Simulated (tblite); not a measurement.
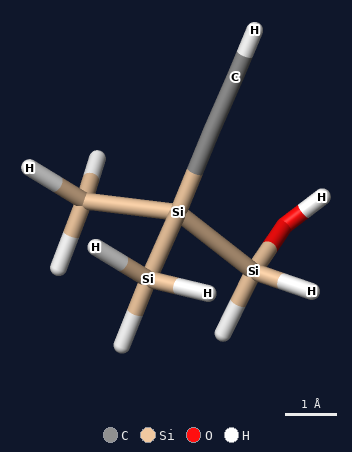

Starting structure of C2H10OSi4. A stick model, seen at a tilt.

All numbers below come from tblite 0.8.0, GFN2-xTB geometry optimisation, gas phase.

```xyz
17

C     2.2079    1.5487   -1.7384
C     1.3170    1.0321   -1.1171
Si   -0.0335    0.2124   -0.1282
Si   -1.1837    1.7158    1.1437
Si   -1.5796   -0.8010   -1.4527
Si    0.7673   -1.3568    1.2958
O     1.7452   -2.4448    0.5087
H     2.9822    2.0234   -2.2957
H    -0.2654    2.3756    2.1161
H    -2.2518    1.0207    1.9327
H    -1.8253    2.7510    0.3086
H    -2.2439    0.1937   -2.3416
H    -2.6403   -1.4449   -0.6299
H    -0.9490   -1.8334   -2.3286
H    -0.3339   -2.0801    1.9644
H     1.6036   -0.7096    2.3517
H     2.6761   -2.1908    0.4005
```

Q: What does the optimiser find from here?

A: The atom that moves furthest after the best rigid fit is H17 (0.53 Å). Largest moves by element: H 0.53 Å, Si 0.26 Å, C 0.26 Å, O 0.10 Å. Among the contacts that change: Si3–Si6 2.265 → 2.334 Å, Si3–Si5 2.274 → 2.340 Å, Si3–Si4 2.281 → 2.330 Å, Si4–H10 1.499 → 1.467 Å. Bond angles that change, for instance: O7–Si6–H15 109.4° → 100.0°, C2–Si3–Si5 112.3° → 103.8°, Si4–Si3–Si5 106.0° → 114.0°. Among other motions, groups turn about Si6–O7 by about 30°. Over 79 geometry steps the energy falls by 0.325 eV.

The structure at the end:

```xyz
17

C     2.0789    1.3950   -1.5777
C     1.1743    0.9180   -0.9410
Si   -0.1999    0.1348    0.0519
Si   -1.2032    1.9031    1.1901
Si   -1.5672   -0.8514   -1.5704
Si    0.8921   -1.3977    1.4319
O     1.8182   -2.3819    0.5204
H     2.8603    1.8259   -2.1371
H    -0.2990    2.6185    2.0923
H    -2.3126    1.4104    2.0134
H    -1.7676    2.9014    0.2811
H    -2.1689    0.1235   -2.4845
H    -2.6786   -1.5629   -0.9281
H    -0.8692   -1.8310   -2.4067
H     0.0184   -2.3826    2.0616
H     1.7329   -0.7704    2.4610
H     2.4841   -2.0406   -0.0684
```

After the run, drawn alike:

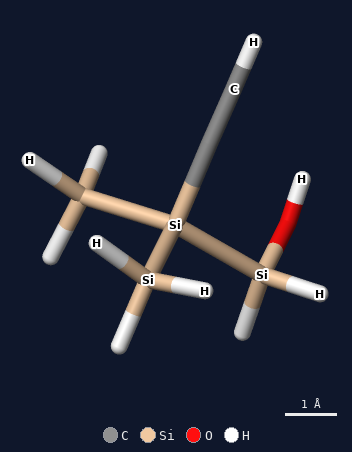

Run time: the GFN2-xTB geometry optimisation behind this (17 atoms in its input) took 0.91 s of wall time on one thread of Arm Neoverse V1, with a peak memory of 0.18 GiB. The host was shared, so the time is rough.
